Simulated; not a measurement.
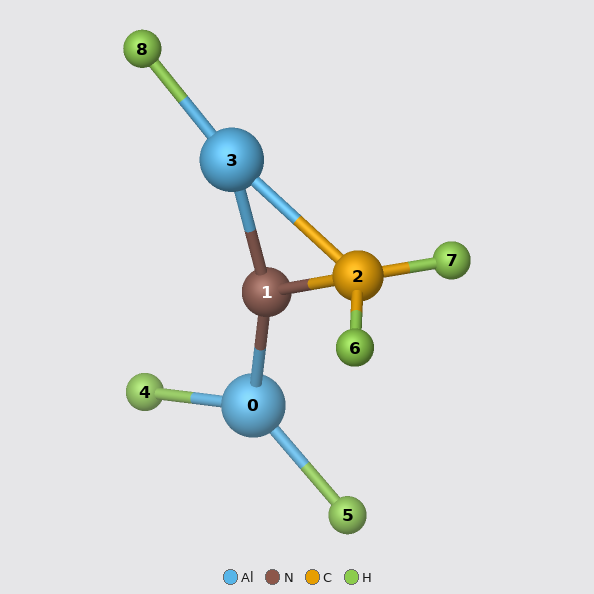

The structure as it stands in the input. Atoms are numbered from 0, in the order of the input.

The calculation was set up as follows.

```yaml
crystal:
  periodic: [false, false, false]
  atoms:
    - {symbol: Al, position_ang: [-0.183813, 1.234166, -1.312982]}
    - {symbol: N, position_ang: [-0.210376, 0.056453, 0.005575]}
    - {symbol: C, position_ang: [0.891954, -0.824392, 0.602291]}
    - {symbol: Al, position_ang: [-0.864654, -0.915912, 1.315566]}
    - {symbol: H, position_ang: [-1.546388, 1.971279, -1.659315]}
    - {symbol: H, position_ang: [1.164024, 1.523541, -2.102472]}
    - {symbol: H, position_ang: [1.294396, -1.568707, -0.085508]}
    - {symbol: H, position_ang: [1.700532, -0.270595, 1.080346]}
    - {symbol: H, position_ang: [-2.157174, -1.252133, 2.139399]}
basis:
  gaussian: {orbitals: "6-31G*"}
hamiltonian: {xc: {name: PBE}}
md: {timestep: 0.5 fs, n_steps: 50, ensemble: nve, temperature: 1000, initial_velocities: maxwell_boltzmann, seed: 532}
```

Command:

```sh
dft run in.yaml --threads 2 --pin off --events-out ev --progress --plain --max-ram 4352MiB
```

Result (its end):

```
mean field -15788.83688690 eV, -580.2290535357 hartree, gradient 3.4e-5 eV, S^2 0.000000; 1 other end points of the search recorded, 0 dependent functions left out
the calculation of the forces begins
reference -15788.83694058 eV, -580.2290555084 hartree; 22, 22 occupied and 56, 56 virtual orbitals, 975 factors
md step    50: t =    25.00 fs  T =   350.6 K  F+E_penalty+E_count = -15788.83688690 eV  E_kin = 0.317199 eV  conserved = -15788.51968808 eV  (29 SCF iters)
Total energy: -15788.83694058 eV, -580.2290555084 hartree
Atom 0 at    -0.130179     1.274977    -1.389677 Å, force    -0.386533    -0.547282     0.369263 eV/Å
Atom 1 at    -0.309592     0.127330     0.096399 Å, force     0.213496     1.423135    -0.167409 eV/Å
Atom 2 at     0.884519    -0.772687     0.556914 Å, force     0.602390    -1.357889    -1.974957 eV/Å
Atom 3 at    -0.879261    -1.014733     1.378399 Å, force     0.564476     0.377835    -0.175713 eV/Å
Atom 4 at    -1.499973     1.971685    -2.091997 Å, force     0.728895    -0.329154     0.468460 eV/Å
Atom 5 at     1.364294     1.333087    -2.120667 Å, force    -0.589825     0.023493     0.356812 eV/Å
Atom 6 at     1.162727    -1.309240    -0.464064 Å, force     0.238044     0.329942     2.433934 eV/Å
Atom 7 at     1.811371    -0.425577     1.159584 Å, force    -1.302693     0.165051    -1.058247 eV/Å
Atom 8 at    -1.960400    -1.214784     2.539266 Å, force    -0.068250    -0.085130    -0.252143 eV/Å
Dipole moment:    -0.131258    -0.238138     0.254416 e Å
```

The calculation finished and met its thresholds.

Run time: the calculation behind this (9 atoms in its input) took 69 s (wall time) on 2 threads of Arm Neoverse V2. The host was shared, and the program was a development build.
